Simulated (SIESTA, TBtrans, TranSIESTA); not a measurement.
# Transport through 5 layers of Pt in Au(100), on the host's in-plane sites (relaxed at zero bias, lead layers held), part 3 of 4

A study of how the conductance of 5 layers of Pt in Au(100), on the host's in-plane sites (relaxed at zero bias, lead layers held) changes with the level of theory. The current runs along the third cell vector; the first and last atoms are layers of the leads.

SIESTA 5.4.2, TranSIESTA 5.4.2 and TBtrans 5.4.2; PBE, numerical atomic orbitals (DZP), PseudoDojo norm-conserving files converted to PSML; other levels are named step by step (the session's first sound run).

So far. Step 3 (Bulk run of the lead): SIESTA lists orbital radii in bohr. The longest on the lead's atoms, 6.13 bohr, is 3.24 Å, so two such orbitals overlap up to 6.49 Å; the nearest atoms of layers two apart are 10.63 Å apart. The projectors of the pseudopotentials let the Hamiltonian reach a little farther than the overlap. Step 4 (Self-consistent junction, 0 V, case PBE, DZP): The open region is not held to a fixed charge; it ends 0.010 electron over neutrality, which is small.

### 5. T(E) at 0 V, case PBE, DZP

This step: PBE, numerical atomic orbitals (DZP), PseudoDojo norm-conserving files converted to PSML; open system by non-equilibrium Green functions (TBtrans 5.4.2).

With the Hamiltonian fixed, the transmission follows on an energy grid along the real axis; no further self-consistency is needed.

File TBT.fdf:

```
TS.Voltage 0 eV
%block TBT.k
  18 0 0 0.0
  0 18 0 0.0
  0 0 1 0.0
%endblock TBT.k
%block TBT.Contour.line
  from -1.02 eV to 1.02 eV
  delta 0.04 eV
  method mid-rule
%endblock TBT.Contour.line
TBT.T.Bulk true
TBT.DOS.Gf true
TBT.T.Eig 0
TBT.Elecs.Eta 0.0001 eV
%include DEV.fdf
```

The run is started by

```sh
> OMP_NUM_THREADS=1 mpirun -n 4 tbtrans TBT.fdf > dzp.tbt0.out
```

The log of the run:

```text
[set-up: chosen lines alone; mixer, timer, moment and ruler lines and repeats of a warning are left out throughout]
                           *  WELCOME TO TBtrans  *
reinit: Reading from file TBT.fdf
reinit: System Label: DEV
tbt: Number of transport k-points = 164
tbt: Electronic temperature (reference)             =  300.0000 K
tbt: No applied bias
tbt:           >> Electrodes <<
tbt: >> Left
tbt:   Chemical shift                               =    0.000000 eV
tbt:   Electronic temperature                       =  300.000000 K
tbt:   Electrode self-energy imaginary Eta          =  0.1000E-03 eV
tbt: >> Right
tbt:   Chemical shift                               =    0.000000 eV
tbt:   Electronic temperature                       =  300.000000 K
tbt:   Electrode self-energy imaginary Eta          =  0.1000E-03 eV
ts:              >> TBtrans contour <<
 Left principal cell is perfect!
 Right principal cell is perfect!
Region (10): [A]-device
  [ 5 -- 14 ]
  [ 1 -- 4 ]
  [ 5 -- 8 ]
  [ 15 -- 18 ]
  [ 13 -- 14 ]
Region (4): [TRI] device region
tbt: [memory] sum of electrode and sparse: 5.237 MB
tbt: Estimated file size of DEV.TBT.nc: 11.017 MB
[...]
Currents (ensure entire Fermi function window):
Left -> Right, V [V] / I [A]:  0.00000     V /  0.00000     A
Left -> Right, V [V] / P [W]:  0.00000     V /  0.00000     W
```

Run time: 1.8 min. Hardware: 4 MPI ranks of Arm Neoverse V1, shared host; peak memory 0.18 GiB.

Numbers from this step:

```yaml
transmission_at_the_fermi_level: 0.6368
open_channels_of_the_lead: 0.9287
conductance: 0.6392 G₀
conductance_per_area: 5.70e14 S/m²
```

One spin. The transmission by energy, zero at the Fermi level:

```
energy (eV)  transmission
     -1.000         0.368
     -0.800         0.408
     -0.600         0.589
     -0.440         0.617
     -0.400         0.556
     -0.200         0.624
      0.000         0.637
      0.200         0.683
      0.400         0.802
      0.600         0.875
      0.640         0.877
      0.800         0.844
      1.000         0.852
```

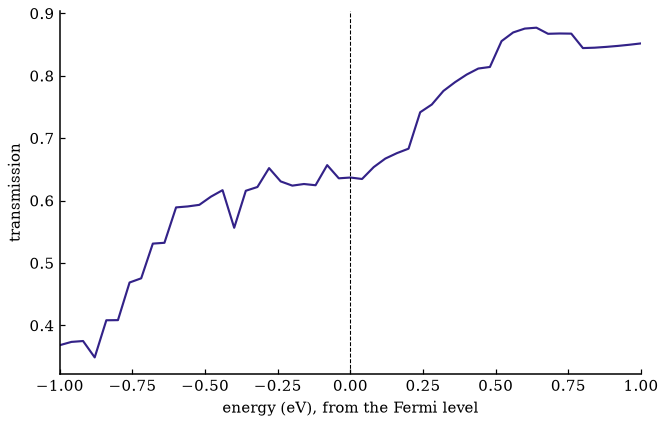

Transmission against energy.

At the mean Fermi level; k in fractions of b1, b2. Transmission by k, the first 40 of 164 rows:

```
      k1       k2    weight         t
 -0.4444        0  0.006173    0.8463
 -0.3889        0  0.006173    0.9976
 -0.3333        0  0.006173    0.9986
 -0.2778        0  0.006173    0.9972
 -0.2222        0  0.006173    0.9986
 -0.1667        0  0.006173     0.996
 -0.1111        0  0.006173    0.9643
-0.05556        0  0.006173    0.9973
       0        0  0.003086    0.9979
     0.5        0  0.003086  9.39e-11
 -0.4444  0.05556  0.006173    0.2594
 -0.3889  0.05556  0.006173    0.7412
 -0.3333  0.05556  0.006173    0.8412
 -0.2778  0.05556  0.006173    0.8688
 -0.2222  0.05556  0.006173   0.03187
 -0.1667  0.05556  0.006173    0.6806
 -0.1111  0.05556  0.006173    0.9301
-0.05556  0.05556  0.006173     0.924
       0  0.05556  0.006173    0.9973
 0.05556  0.05556  0.006173     0.924
  0.1111  0.05556  0.006173    0.9301
  0.1667  0.05556  0.006173    0.6806
  0.2222  0.05556  0.006173   0.03187
  0.2778  0.05556  0.006173    0.8688
  0.3333  0.05556  0.006173    0.8412
  0.3889  0.05556  0.006173    0.7412
  0.4444  0.05556  0.006173    0.2594
     0.5  0.05556  0.006173  3.31e-11
 -0.4444   0.1111  0.006173   0.08049
 -0.3889   0.1111  0.006173    0.9931
 -0.3333   0.1111  0.006173    0.9924
 -0.2778   0.1111  0.006173    0.9947
 -0.2222   0.1111  0.006173    0.9994
 -0.1667   0.1111  0.006173    0.9884
 -0.1111   0.1111  0.006173    0.9713
-0.05556   0.1111  0.006173    0.9301
       0   0.1111  0.006173    0.9643
 0.05556   0.1111  0.006173    0.9301
  0.1111   0.1111  0.006173    0.9713
  0.1667   0.1111  0.006173    0.9884
```

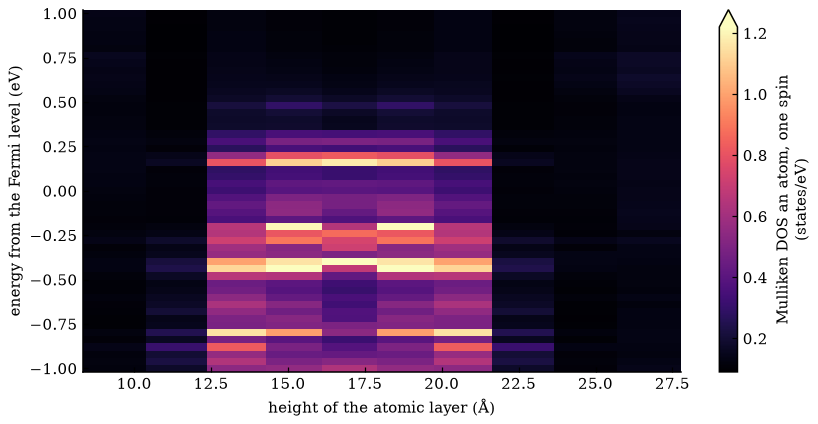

Mulliken DOS an atom, one spin over height of the atomic layer and energy from the Fermi level.

One spin. Open channels of the lead against energy, zero at the Fermi level:

```
energy (eV)  open channels of the lead
     -1.000                      0.780
     -0.800                      0.830
     -0.600                      0.867
     -0.400                      0.867
     -0.200                      0.904
      0.000                      0.929
      0.200                      0.953
      0.400                      0.990
      0.600                       1.03
      0.800                      0.978
      1.000                       1.03
```

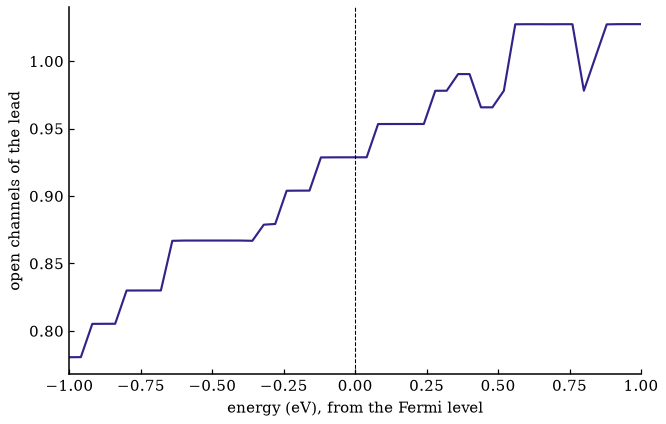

Open channels of the lead against energy.

One spin; device region. The density of states, device by energy, zero at the Fermi level; read off at these points:

```
energy (eV)  density of states, device (states/eV)
     -1.000                                   3.56
     -0.880                                   4.05
     -0.840                                   2.73
     -0.800                                   5.70
     -0.680                                   3.15
     -0.520                                   2.64
     -0.400                                   6.62
     -0.240                                   4.41
     -0.200                                   4.99
     -0.080                                   3.02
      0.000                                   2.44
      0.080                                   2.22
      0.160                                   5.71
      0.240                                   2.19
      0.400                                   1.44
      0.520                                   1.49
      0.680                                   1.29
      0.840                                   1.15
      1.000                                   1.17
```

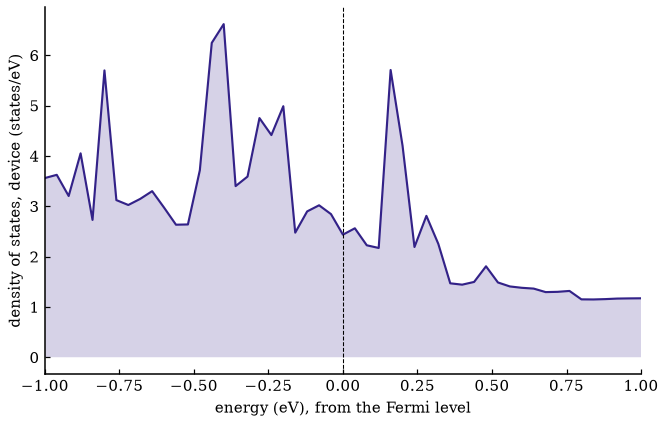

Density of states, device, plotted against energy.

The conductance is 0.639 G0. By hand: With G0 = 2e²/h = 77.48 µS, G = 0.639 × 77.48 µS = 49.5 µS, a resistance of 20.2 kΩ a cell. Per area that is a resistance of 0.00176 Ω µm², or 0.550 fΩ m² once the contact resistance of the lead's 0.9309 channels (thermal mean) is taken off.

### 6. Self-consistent junction, 0 V, case energy shift 0.02 Ry

This step: PBE, numerical atomic orbitals (DZP), PseudoDojo norm-conserving files converted to PSML; open system by non-equilibrium Green functions (TranSIESTA 5.4.2).

Changed here: energy shift 0.02 Ry. The energy shift sets how far the orbitals reach: a smaller one gives longer tails, which matter for tunnelling. The electrode was run again at this level first.

File DEV.fdf:

```
SystemLabel DEV
NumberOfAtoms 18
NumberOfSpecies 2
%block ChemicalSpeciesLabel
  1 79 Au
  2 78 Pt
%endblock ChemicalSpeciesLabel
LatticeConstant 1.0 Ang
%block LatticeVectors
  2.948635 0.000000 0.000000
  0.000000 2.948635 0.000000
  0.000000 0.000000 36.100792
%endblock LatticeVectors
AtomicCoordinatesFormat Ang
%block AtomicCoordinatesAndAtomicSpecies
  0.000000 0.000000 1.042500 1
  1.474318 1.474318 3.127500 1
  0.000000 0.000000 5.212500 1
  1.474318 1.474318 7.297500 1
  0.000001 0.000001 9.352948 1
  1.474318 1.474318 11.400217 1
  0.000000 0.000000 13.364208 2
  1.474318 1.474318 15.198900 2
  0.000000 0.000000 17.006402 2
  1.474318 1.474318 18.814143 2
  0.000000 0.000000 20.650567 2
  1.474318 1.474318 22.613630 1
  0.000001 0.000001 24.666155 1
  1.474318 1.474318 26.732148 1
  0.000000 0.000000 28.803292 1
  1.474318 1.474318 30.888292 1
  0.000000 0.000000 32.973292 1
  1.474318 1.474318 35.058292 1
%endblock AtomicCoordinatesAndAtomicSpecies
XC.Functional GGA
XC.Authors PBE
PAO.BasisSize DZP
PAO.EnergyShift 0.02 Ry
PAO.SplitNorm 0.15
Mesh.Cutoff 300 Ry
ElectronicTemperature 300 K
Spin non-polarized
MaxSCFIterations 200
SCF.MustConverge true
SCF.DM.Tolerance 0.002
SCF.H.Tolerance 0.03 eV
TS.SCF.DM.Tolerance 0.0001
TS.SCF.H.Tolerance 2.205e-04 Ry
SCF.Mixer.Method Pulay
SCF.Mixer.Weight 0.05
SCF.Mixer.History 10
WriteMullikenPop 1
%block kgrid.MonkhorstPack
  10 0 0 0.0
  0 10 0 0.0
  0 0 2 0.0
%endblock kgrid.MonkhorstPack
%block TS.Elecs
  Left
  Right
%endblock TS.Elecs
%block TS.Elec.Left
  HS ELEC.TSHS
  DM-init bulk
  chemical-potential Left
  semi-inf-direction -A3
  electrode-position 1
  bulk true
  Eta 0.0001 eV
  Out-of-core true
  tbt.Out-of-core false
%endblock TS.Elec.Left
%block TS.Elec.Right
  HS ELEC.TSHS
  DM-init bulk
  chemical-potential Right
  semi-inf-direction +A3
  electrode-position end -1
  bulk true
  Eta 0.0001 eV
  Out-of-core true
  tbt.Out-of-core false
%endblock TS.Elec.Right
%block TS.ChemPots
  Left
  Right
%endblock TS.ChemPots
%block TS.ChemPot.Left
  mu V/2
  contour.eq
    begin
      C-Left
      T-Left
    end
%endblock TS.ChemPot.Left
%block TS.Contour.C-Left
  part circle
  from -130.0 eV + V/2 to -10 kT + V/2
  points 40
  method g-legendre
%endblock TS.Contour.C-Left
%block TS.Contour.T-Left
  part tail
  from prev to inf
  points 10
  method g-fermi
%endblock TS.Contour.T-Left
%block TS.ChemPot.Right
  mu -V/2
  contour.eq
    begin
      C-Right
      T-Right
    end
%endblock TS.ChemPot.Right
%block TS.Contour.C-Right
  part circle
  from -130.0 eV - V/2 to -10 kT - V/2
  points 40
  method g-legendre
%endblock TS.Contour.C-Right
%block TS.Contour.T-Right
  part tail
  from prev to inf
  points 10
  method g-fermi
%endblock TS.Contour.T-Right
TS.Elecs.Neglect.Principal true
TS.Contours.Eq.Pole 2.5 eV
%block TS.Contours.nEq
  neq
%endblock TS.Contours.nEq
%block TS.Contour.nEq.neq
  part line
  from -|V|/2 - 5 kT to |V|/2 + 5 kT
  delta 0.02 eV
  method mid-rule
%endblock TS.Contour.nEq.neq
Diag.ParallelOverK true
SaveElectrostaticPotential true
DM.UseSaveDM true
SolutionMethod transiesta
TS.Voltage 0 eV
TS.SCF.dQ.Converge false
TS.Contours.nEq.Eta 0.005 eV
```

The run is started by

```sh
> OMP_NUM_THREADS=1 mpirun -n 4 siesta DEV.fdf > short.scf0.out
```

The log of the run:

```text
[...]
initatomlists: Number of atoms, orbitals, and projectors:     18   342   485
siesta: k-grid: Number of k-points = 116
ts: Voltage                                         =    0.0000 Volts
Attempting to read DM, EDM from TSDE file... Failed...
Attempting to read DM from file... Failed...
InitMesh: MESH = 32 x 32 x 384 = 393216
[...]
iscf     Eharris(eV)        E_KS(eV)     FreeEng(eV)     dDmax    Ef(eV) dHmax(eV)
[...]
ts-scf:   12   -79943.922838   -79943.919507   -79943.919507  0.000299 -1.490640  0.259563
[...]
ts-scf:   14   -79943.915650   -79943.916790   -79943.916790  0.000189 -1.490640  0.002293
ts-q:   184.294    75.304     0.708    75.304     0.703  0.887E-02
ts-scf:   15   -79943.916107   -79943.916452   -79943.916452  0.000047 -1.490640  0.002018
[...]
SCF Convergence by DM+H criterion
max |DM_out - DM_in|         :     0.0000469978
max |H_out - H_in|      (eV) :     0.0020182790
     Q(TS) - Q(dev)          :     0.0088671001
SCF cycle converged after 15 iterations
Total charge                  [Q]  :    337.00887
Excess charge                [dQ]  :  8.86710E-03
siesta:         Total =  -70152.338997
siesta:         Fermi =      -1.490640
Job completed
```

Elapsed: 3.5 min, on 4 MPI ranks; peak memory 0.88 GiB.

The open region is not held to a fixed charge; it ends 0.0089 electron over neutrality, which is small.

### 7. T(E) at 0 V, case energy shift 0.02 Ry

This step: PBE, numerical atomic orbitals (DZP), PseudoDojo norm-conserving files converted to PSML; open system by non-equilibrium Green functions (TBtrans 5.4.2).

TBT.fdf is that of step 5.

The run is started by

```sh
> OMP_NUM_THREADS=1 mpirun -n 4 tbtrans TBT.fdf > short.tbt0.out
```

The log of the run:

```text
[set-up: chosen lines alone; mixer, timer, moment and ruler lines and repeats of a warning are left out throughout]
                           *  WELCOME TO TBtrans  *
reinit: Reading from file TBT.fdf
reinit: System Label: DEV
tbt: Number of transport k-points = 164
tbt: Electronic temperature (reference)             =  300.0000 K
tbt: No applied bias
tbt:           >> Electrodes <<
tbt: >> Left
tbt:   Chemical shift                               =    0.000000 eV
tbt:   Electronic temperature                       =  300.000000 K
[...]
tbt:   Electronic temperature                       =  300.000000 K
tbt:   Electrode self-energy imaginary Eta          =  0.1000E-03 eV
ts:              >> TBtrans contour <<
 Left principal cell is perfect!
 Right principal cell is perfect!
Region (10): [A]-device
  [ 5 -- 14 ]
  [ 1 -- 4 ]
  [ 5 -- 6 ]
  [ 15 -- 18 ]
  [ 13 -- 14 ]
Region (4): [TRI] device region
tbt: [memory] sum of electrode and sparse: 4.758 MB
tbt: Estimated file size of DEV.TBT.nc: 11.017 MB
[...]
Currents (ensure entire Fermi function window):
Left -> Right, V [V] / I [A]:  0.00000     V /  0.00000     A
Left -> Right, V [V] / P [W]:  0.00000     V /  0.00000     W
```

Wall time 1.8 min (4 MPI ranks); peak memory 0.23 GiB.

One spin. The transmission by energy, zero at the Fermi level:

```
energy (eV)  transmission
     -1.000         0.376
     -0.840         0.398
     -0.680         0.514
     -0.520         0.592
     -0.480         0.609
     -0.400         0.549
     -0.240         0.621
     -0.080         0.654
      0.000         0.634
      0.080         0.657
      0.240         0.745
      0.400         0.804
      0.520         0.852
      0.600         0.875
      0.680         0.867
      0.840         0.846
      1.000         0.852
```

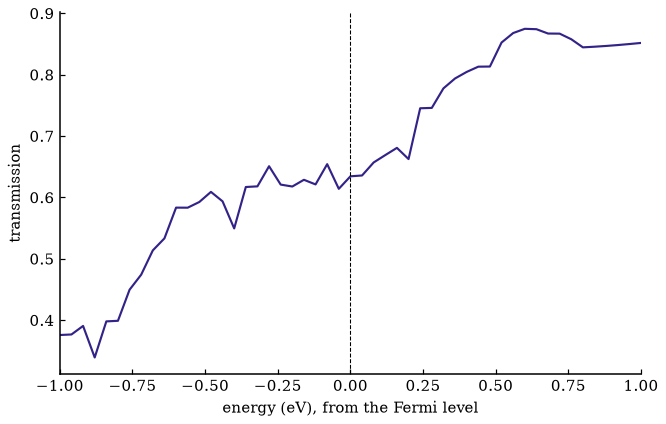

Transmission, plotted against energy.

The conductance is 0.634 G0, 0.87 % under that of the case PBE, DZP. Per area that is a resistance of 0.00177 Ω µm², or 0.566 fΩ m² once the contact resistance of the lead's 0.9309 channels (thermal mean) is taken off.

### 8. Self-consistent junction, 0 V, case basis SZP

This step: PBE, numerical atomic orbitals (SZP), PseudoDojo norm-conserving files converted to PSML; open system by non-equilibrium Green functions (TranSIESTA 5.4.2).

Changed here: basis SZP. A smaller basis is cheaper as a rule and a larger one more complete; the conductance shows what that is worth. The electrode was run again at this level first.

DEV.fdf, as its differences from that of step 6:

```diff
@@ -36,4 +36,4 @@
 XC.Authors PBE
-PAO.BasisSize DZP
-PAO.EnergyShift 0.02 Ry
+PAO.BasisSize SZP
+PAO.EnergyShift 0.01 Ry
 PAO.SplitNorm 0.15
```

The run is started by

```sh
> OMP_NUM_THREADS=1 mpirun -n 4 siesta DEV.fdf > szp.scf0.out
```

The log of the run:

```text
[...]
initatomlists: Number of atoms, orbitals, and projectors:     18   234   485
siesta: k-grid: Number of k-points = 116
ts: Voltage                                         =    0.0000 Volts
Attempting to read DM, EDM from TSDE file... Failed...
Attempting to read DM from file... Failed...
InitMesh: MESH = 32 x 32 x 384 = 393216
[...]
iscf     Eharris(eV)        E_KS(eV)     FreeEng(eV)     dDmax    Ef(eV) dHmax(eV)
[...]
ts-scf:   12   -79910.482911   -79910.483677   -79910.483677  0.000085 -2.282665  0.020960
[...]
ts-scf:   14   -79910.487596   -79910.487139   -79910.487139  0.000015 -2.282665  0.004133
ts-q:   184.292    75.283     0.717    75.283     0.717  0.848E-02
ts-scf:   15   -79910.490083   -79910.488627   -79910.488627  0.000045 -2.282665  0.001658
[...]
SCF Convergence by DM+H criterion
max |DM_out - DM_in|         :     0.0000452285
max |H_out - H_in|      (eV) :     0.0016577329
     Q(TS) - Q(dev)          :     0.0084782921
SCF cycle converged after 15 iterations
Total charge                  [Q]  :    337.00848
Excess charge                [dQ]  :  8.47829E-03
siesta:         Total =  -70164.685266
siesta:         Fermi =      -2.282665
Job completed
```

Wall time 98 s (4 MPI ranks); peak memory 0.83 GiB.

The open region is not held to a fixed charge; it ends 0.0085 electron over neutrality, which is small.

### 9. Transmission at zero bias, case basis SZP

This step: PBE, numerical atomic orbitals (SZP), PseudoDojo norm-conserving files converted to PSML; open system by non-equilibrium Green functions (TBtrans 5.4.2).

TBT.fdf is that of step 7.

The run is started by

```sh
> OMP_NUM_THREADS=1 mpirun -n 4 tbtrans TBT.fdf > szp.tbt0.out
```

The log of the run:

```text
[set-up: chosen lines alone; mixer, timer, moment and ruler lines and repeats of a warning are left out throughout]
                           *  WELCOME TO TBtrans  *
reinit: Reading from file TBT.fdf
reinit: System Label: DEV
tbt: Number of transport k-points = 164
tbt: Electronic temperature (reference)             =  300.0000 K
tbt: No applied bias
tbt:           >> Electrodes <<
tbt: >> Left
tbt:   Chemical shift                               =    0.000000 eV
tbt:   Electronic temperature                       =  300.000000 K
[...]
tbt:   Electronic temperature                       =  300.000000 K
tbt:   Electrode self-energy imaginary Eta          =  0.1000E-03 eV
ts:              >> TBtrans contour <<
 Left principal cell is perfect!
 Right principal cell is perfect!
Region (10): [A]-device
  [ 5 -- 14 ]
  [ 1 -- 4 ]
  [ 5 -- 8 ]
  [ 15 -- 18 ]
  [ 13 -- 14 ]
Region (4): [TRI] device region
tbt: [memory] sum of electrode and sparse: 3.081 MB
tbt: Estimated file size of DEV.TBT.nc: 7.571 MB
[...]
Currents (ensure entire Fermi function window):
Left -> Right, V [V] / I [A]:  0.00000     V /  0.00000     A
Left -> Right, V [V] / P [W]:  0.00000     V /  0.00000     W
```

Run time: 41 s. Hardware: 4 MPI ranks; peak memory 0.19 GiB.

One spin. Table of transmission by energy, zero at the Fermi level:

```
energy (eV)  transmission
     -1.000         0.387
     -0.800         0.431
     -0.600         0.596
     -0.400         0.582
     -0.200         0.627
      0.000         0.633
      0.200         0.644
      0.400         0.796
      0.600         0.874
      0.680         0.880
      0.800         0.868
      1.000         0.850
```

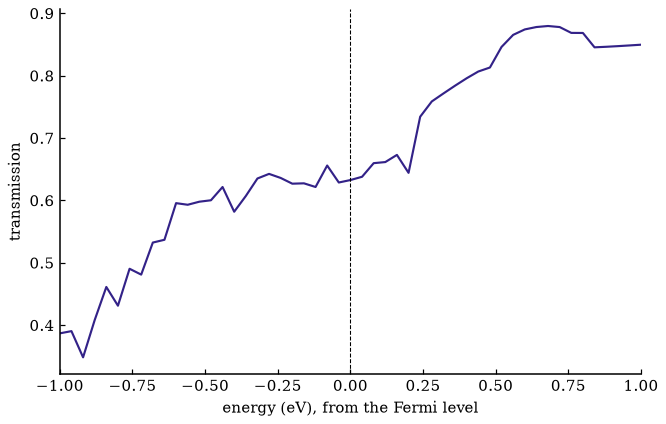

Transmission, plotted against energy.

The conductance is 0.637 G0, within 0.5 % of that of the case PBE, DZP. Per area that is a resistance of 0.00176 Ω µm², or 0.563 fΩ m² once the contact resistance of the lead's 0.9366 channels (thermal mean) is taken off.

### 10. Self-consistent junction, 0 V, case periodic cell

This step: PBE, numerical atomic orbitals (DZP), PseudoDojo norm-conserving files converted to PSML; periodic run of the junction (SIESTA 5.4.2).

Changed here: periodic cell. A periodic run needs no contour and no self-energies in its cycle; at zero bias it agrees with the open one where the leads screen well.

DEV.fdf, as its differences from that of step 8:

```diff
@@ -36,3 +36,3 @@
 XC.Authors PBE
-PAO.BasisSize SZP
+PAO.BasisSize DZP
 PAO.EnergyShift 0.01 Ry
@@ -44,6 +44,4 @@
 SCF.MustConverge true
-SCF.DM.Tolerance 0.002
-SCF.H.Tolerance 0.03 eV
-TS.SCF.DM.Tolerance 0.0001
-TS.SCF.H.Tolerance 2.205e-04 Ry
+SCF.DM.Tolerance 0.0001
+SCF.H.Tolerance 0.001 eV
 SCF.Mixer.Method Pulay
@@ -141,5 +139,3 @@
 DM.UseSaveDM true
-SolutionMethod transiesta
-TS.Voltage 0 eV
-TS.SCF.dQ.Converge false
-TS.Contours.nEq.Eta 0.005 eV
+SolutionMethod diagon
+TS.HS.Save true
```

The run is started by

```sh
> OMP_NUM_THREADS=1 mpirun -n 4 siesta DEV.fdf > periodic.scf0.out
```

The log of the run:

```text
[...]
initatomlists: Number of atoms, orbitals, and projectors:     18   342   485
siesta: k-grid: Number of k-points = 116
Attempting to read DM from file... Failed...
InitMesh: MESH = 32 x 32 x 384 = 393216
[...]
iscf     Eharris(eV)        E_KS(eV)     FreeEng(eV)     dDmax    Ef(eV) dHmax(eV)
[...]
scf:   26   -70171.493040   -70171.493041   -70171.521469  0.000029 -1.736187  0.001752
   scf:   27   -70171.493037   -70171.493039   -70171.521469  0.000041 -1.736158  0.001201
   scf:   28   -70171.493036   -70171.493038   -70171.521469  0.000028 -1.736186  0.001039
   scf:   29   -70171.493034   -70171.493036   -70171.521469  0.000036 -1.736228  0.000677
[...]
SCF Convergence by DM+H criterion
max |DM_out - DM_in|         :     0.0000357788
max |H_out - H_in|      (eV) :     0.0006771271
SCF cycle converged after 29 iterations
siesta:         Total =  -70171.493036
siesta:         Fermi =      -1.736228
Job completed
```

Run time: 2.6 min. Hardware: 4 MPI ranks; peak memory 0.92 GiB.

Counted from each run's Fermi level, the end layer's on-site energies lie 0.018 eV from those of the bulk electrode, a small step on average.

(Continued in part 4 of 4.)

[Logs are printed without paths, hosts, clocks, repeated set-up lines and the standing remarks that a program may print on its own settings, such as how far it seeks lower states.]

[Hosts, paths, dates, database ids (printed as entryN), source tags and the programs' standing remarks are cut or masked in the printed files.]

[The hand estimate by Mott's formula is printed only where it lies within 25 % of the full integral.]
